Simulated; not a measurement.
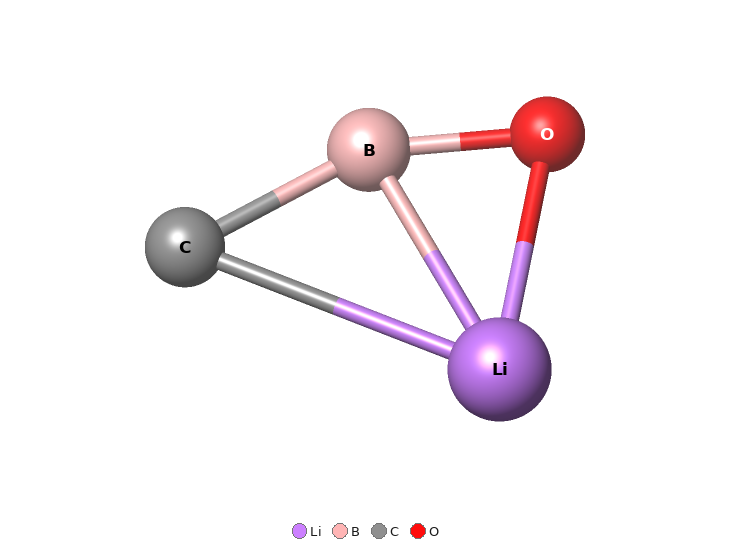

A ball-and-stick model of a molecule. Every bond is drawn as one stick, whatever its order.

The computed structure is the end point of a PBE0-D4/def2-TZVP optimisation. No frequency run is at hand to confirm it as a minimum.

> What is the molecular formula?

CBLiO, 4 atoms: 1 carbon, 1 boron, 1 lithium and 1 oxygen.

> How many bonds of each kind are drawn?

1 B–Li, 1 C–B, 1 Li–O, 1 C–Li, 1 B–O. Sticks follow a distance rule.

Run time: the PBE0-D4/def2-TZVP run behind this (4 atoms in its input) took 10 s (wall time) on 2 threads of Arm Neoverse V1. The host was shared, and the program was a development build.
